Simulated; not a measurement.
**Run report: SiHO, geometry relaxation**

SiHO, multiplicity 2, computed with PBE0/def2-SVP, UKS.

Figures and captions count atoms from 1; the log counts them from 0 in places.

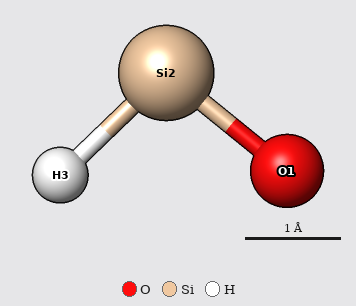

Fig. 1: The input geometry (ball-and-stick view, seen at a tilt; atoms are numbered from 1 in the order of the input).

### Input
```yaml
crystal:
  periodic: [false, false, false]
  atoms:
    - symbol: O
      position_ang: [-0.443200, -0.446500, 0.717600]
    - symbol: Si
      position_ang: [0.796900, -1.387300, 1.229900]
    - symbol: H
      position_ang: [1.841700, -0.915600, 0.184100]
basis:
  gaussian: {orbitals: def2-SVP}
hamiltonian: {xc: pbe0}
magnetization: {spin_polarized: true, initial_magnetization: 1}
relax: {}
```

Machine: 1 thread of Intel Xeon (Granite Rapids), 32 GiB of memory available, shared host.

Launch command:
```bash
dft run in.yaml --threads 1 --pin off --max-ram 3480MiB --events-out events.jsonl --progress --plain --runs-dir runs
```

### Log
```
The last accepted step is kept in runs//last_step.txt (removed where the run ends without a failure and the disk answers)
Functional definition: PBE0
  name "PBE0"
  parameter a = 0.25
  parameter kappa = 0.804
  parameter beta = 0.06672455060314922
  exchange = (1 - a)*pbe_x(kappa = kappa, mu = beta*pi^2/3) + a*exact_x
  correlation = pbe_c(beta = beta)
363 factors; integrals over basis functions are off by at most 5.5e-4 eV
mean field evaluation 1: about -9920.6691 eV, gradient 4.3e1 eV
mean field evaluation 2: about -9802.8176 eV, gradient 1.3e2 eV
mean field evaluation 4: about -9928.9060 eV, gradient 6.3e0 eV
mean field evaluation 8: about -9929.1564 eV, gradient 2.0e-1 eV
mean field evaluation 16: about -9929.1569 eV, gradient 7.6e-4 eV
mean field -9929.15692980 eV, -364.8897869457 hartree, gradient 2.0e-5 eV, S^2 0.764467; 0 other end points of the search recorded, 0 dependent functions left out
the calculation of the forces begins
reference -9929.15694662 eV, -364.8897875641 hartree; 12, 11 occupied and 25, 26 virtual orbitals, 363 factors
relax step   1: F+E_penalty+E_count = -9929.15692980 eV  Δ(F+E_penalty+E_count) = +0.000e0 eV  max|allowed force component| = 2.029e0 eV/Å  Δτ_max = 0.0000 Å  (35 SCF iters, accepted)
these checks for a lower state are left out or cut short: starts, cluster_reference, orbital_swaps, neighbouring_geometries, increment
363 factors; integrals over basis functions are off by at most 4.8e-4 eV
mean field -9929.30089508 eV, -364.8950775723 hartree, gradient 2.5e-5 eV, S^2 0.761580; 0 other end points of the search recorded, 0 dependent functions left out
the calculation of the forces begins
reference -9929.30091209 eV, -364.8950781976 hartree; 12, 11 occupied and 25, 26 virtual orbitals, 363 factors
relax step   2: F+E_penalty+E_count = -9929.30089508 eV  Δ(F+E_penalty+E_count) = -1.440e-1 eV  max|allowed force component| = 1.717e0 eV/Å  Δτ_max = 0.0624 Å  (34 SCF iters, accepted)
these checks for a lower state are left out or cut short: starts, cluster_reference, orbital_swaps, neighbouring_geometries, increment
363 factors; integrals over basis functions are off by at most 2.7e-4 eV
mean field evaluation 32: about -9929.1844 eV, gradient 7.7e-1 eV
mean field -9929.20588663 eV, -364.8915860762 hartree, gradient 1.5e-5 eV, S^2 0.756157; 0 other end points of the search recorded, 0 dependent functions left out
the calculation of the forces begins
reference -9929.20590518 eV, -364.8915867580 hartree; 12, 11 occupied and 25, 26 virtual orbitals, 363 factors
relax step   3: F+E_penalty+E_count = -9929.20588663 eV  Δ(F+E_penalty+E_count) = +9.501e-2 eV  max|allowed force component| = 5.101e0 eV/Å  Δτ_max = 0.1574 Å  (35 SCF iters, rejected (line search))
these checks for a lower state are left out or cut short: starts, cluster_reference, orbital_swaps, neighbouring_geometries, increment
363 factors; integrals over basis functions are off by at most 3.8e-4 eV
mean field -9929.43003165 eV, -364.8998232536 hartree, gradient 1.6e-5 eV, S^2 0.757992; 0 other end points of the search recorded, 0 dependent functions left out
the calculation of the forces begins
reference -9929.43004928 eV, -364.8998239015 hartree; 12, 11 occupied and 25, 26 virtual orbitals, 363 factors
relax step   4: F+E_penalty+E_count = -9929.43003165 eV  Δ(F+E_penalty+E_count) = -1.291e-1 eV  max|allowed force component| = 4.497e-1 eV/Å  Δτ_max = 0.0765 Å  (34 SCF iters, accepted)
these checks for a lower state are left out or cut short: starts, cluster_reference, orbital_swaps, neighbouring_geometries, increment
363 factors; integrals over basis functions are off by at most 3.2e-4 eV
mean field -9929.44600020 eV, -364.9004100870 hartree, gradient 1.1e-5 eV, S^2 0.756859; 0 other end points of the search recorded, 0 dependent functions left out
the calculation of the forces begins
reference -9929.44601819 eV, -364.9004107484 hartree; 12, 11 occupied and 25, 26 virtual orbitals, 363 factors
relax step   5: F+E_penalty+E_count = -9929.44600020 eV  Δ(F+E_penalty+E_count) = -1.597e-2 eV  max|allowed force component| = 9.236e-2 eV/Å  Δτ_max = 0.0551 Å  (34 SCF iters, accepted)
these checks for a lower state are left out or cut short: starts, cluster_reference, orbital_swaps, neighbouring_geometries, increment
363 factors; integrals over basis functions are off by at most 3.3e-4 eV
mean field -9929.44663397 eV, -364.9004333778 hartree, gradient 1.7e-5 eV, S^2 0.756992; 0 other end points of the search recorded, 0 dependent functions left out
the calculation of the forces begins
reference -9929.44665194 eV, -364.9004340380 hartree; 12, 11 occupied and 25, 26 virtual orbitals, 363 factors
relax step   6: F+E_penalty+E_count = -9929.44663397 eV  Δ(F+E_penalty+E_count) = -6.338e-4 eV  max|allowed force component| = 2.402e-2 eV/Å  Δτ_max = 0.0093 Å  (31 SCF iters, accepted)
these checks for a lower state are left out or cut short: starts, cluster_reference, orbital_swaps, neighbouring_geometries, increment
363 factors; integrals over basis functions are off by at most 3.3e-4 eV
mean field evaluation 64: about -9929.4466 eV, gradient 2.0e-5 eV
mean field -9929.44664331 eV, -364.9004337211 hartree, gradient 2.1e-5 eV, S^2 0.756995; 0 other end points of the search recorded, 0 dependent functions left out
the calculation of the forces begins
reference -9929.44666128 eV, -364.9004343813 hartree; 12, 11 occupied and 25, 26 virtual orbitals, 363 factors
relax step   7: F+E_penalty+E_count = -9929.44664331 eV  Δ(F+E_penalty+E_count) = -9.342e-6 eV  max|allowed force component| = 1.601e-4 eV/Å  Δτ_max = 0.0008 Å  (24 SCF iters, accepted)
```

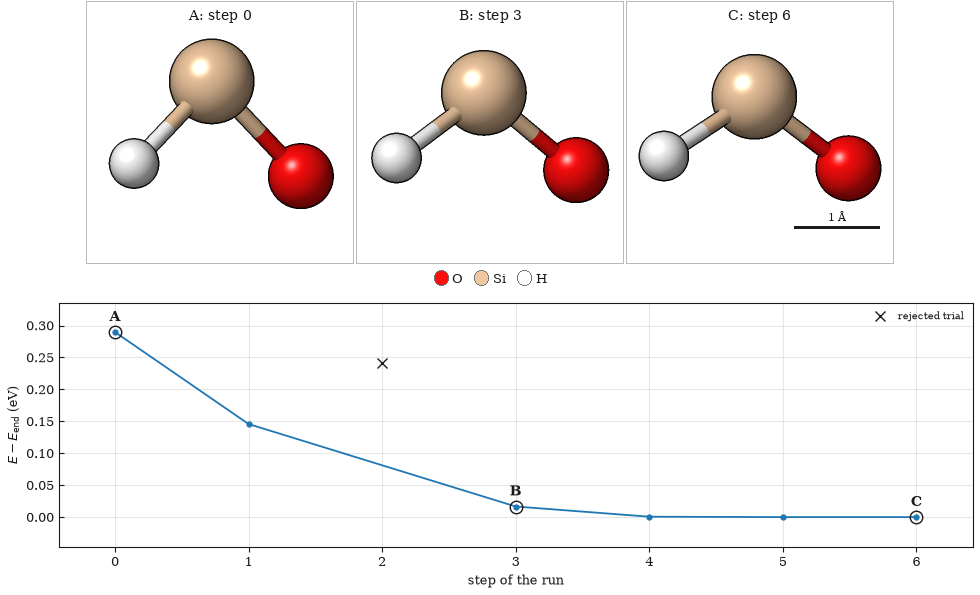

Fig. 2: Frames of the relaxation (ball-and-stick view, seen at a tilt) above the curves, on which the letters mark them (the first geometry is step 0 here and step 1 in the log).

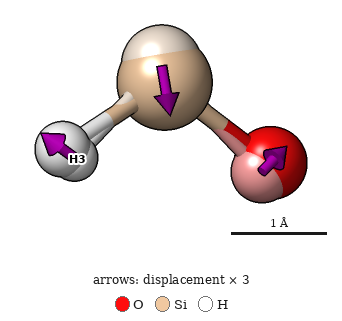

Fig. 3: Start (faint) and end (solid) with the displacements as pink arrows, magnified 3 times (ball-and-stick view, seen at a tilt). The two geometries are laid on each other by the best rigid fit. Over 6 geometry steps the energy falls by 0.290 eV. Largest force component: 2 eV/Å at the start, 0.00016 eV/Å at the end. The line search rejected the trial step at point 2 (counted from 0) and went back. The largest move after the best rigid fit is that of Si2, 0.18 Å. By element the largest moves are Si 0.18 Å, H 0.17 Å, O 0.15 Å. Among the contacts that change: O1–Si2 1.639 → 1.540 Å, Si2–H3 1.552 → 1.536 Å. Among the angles that change: O1–Si2–H3 97.1° → 118.9°. (Atoms are counted from 1 in the order of the input.)

```
363 factors; integrals over basis functions are off by at most 3.3e-4 eV
mean field -9929.44664331 eV, -364.9004337211 hartree, gradient 2.1e-5 eV, S^2 0.756995; 1 other end points of the search recorded, 0 dependent functions left out
the calculation of the forces begins
reference -9929.44666128 eV, -364.9004343813 hartree; 12, 11 occupied and 25, 26 virtual orbitals, 363 factors
Total energy: -9929.44666128 eV, -364.9004343813 hartree
Atom 0 at    -0.545636    -0.491920     0.819168 Å, force     0.000051    -0.000042     0.000025 eV/Å
Atom 1 at     0.758403    -1.261304     1.100894 Å, force    -0.000160     0.000034     0.000036 eV/Å
Atom 2 at     1.982633    -0.996176     0.211539 Å, force     0.000109     0.000008    -0.000061 eV/Å
Dipole moment:     0.556794    -0.290985     0.076443 e Å
```

### Trajectory as extended XYZ (Å, eV, eV/Å), 7 frames, from step=1 to step=7
```
3
Properties=species:S:1:pos:R:3:forces:R:3 step=1 energy=-9929.15693
O    -0.4432   -0.4465    0.7176    1.8895  -1.6809   1.0697
Si    0.7969   -1.3873    1.2299   -2.0286   1.9118  -1.2737
H     1.8417   -0.9156    0.1841    0.1391  -0.2309   0.2040
3
Properties=species:S:1:pos:R:3:forces:R:3 step=2 energy=-9929.30090
O    -0.4850   -0.4607    0.7540    1.6188  -1.3394   0.7988
Si    0.7833   -1.3452    1.1871   -1.7169   1.5439  -0.9914
H     1.8971   -0.9436    0.1906    0.0981  -0.2045   0.1925
3
Properties=species:S:1:pos:R:3:forces:R:3 step=3 energy=-9929.20589 accepted=F
O    -0.5073   -0.5156    0.8287   -5.0656   2.9550  -1.0549
Si    0.7256   -1.2372    1.0882    5.1014  -2.9385   1.0187
H     1.9772   -0.9966    0.2147   -0.0357  -0.0165   0.0362
3
Properties=species:S:1:pos:R:3:forces:R:3 step=4 energy=-9929.43003
O    -0.5155   -0.4822    0.7935    0.3391  -0.3372   0.2334
Si    0.7655   -1.2927    1.1343   -0.4497   0.4404  -0.3018
H     1.9454   -0.9745    0.2038    0.1105  -0.1033   0.0683
3
Properties=species:S:1:pos:R:3:forces:R:3 step=5 energy=-9929.44600
O    -0.5525   -0.4932    0.8238    0.0842  -0.0217  -0.0144
Si    0.7592   -1.2557    1.0940   -0.0924  -0.0090   0.0542
H     1.9887   -1.0005    0.2138    0.0082   0.0307  -0.0398
3
Properties=species:S:1:pos:R:3:forces:R:3 step=6 energy=-9929.44663
O    -0.5449   -0.4920    0.8189   -0.0240   0.0122  -0.0029
Si    0.7584   -1.2615    1.1012    0.0192  -0.0112   0.0040
H     1.9819   -0.9959    0.2116    0.0048  -0.0010  -0.0011
3
Properties=species:S:1:pos:R:3:forces:R:3 step=7 energy=-9929.44664
O    -0.5456   -0.4919    0.8192    0.0001   0.0000   0.0000
Si    0.7584   -1.2613    1.1009   -0.0002   0.0000   0.0000
H     1.9826   -0.9962    0.2115    0.0001   0.0000  -0.0001
```

### Key numbers

```csv
quantity,value
outcome,converged
total energy,−364.900434 hartree
basis functions,37
largest force,0.000 eV/Å
⟨S²⟩,0.757
SCF solution under orbital rotations,stable
dipole moment,3.04 D
wall time,3.9 s
peak memory,0.12 GiB
```
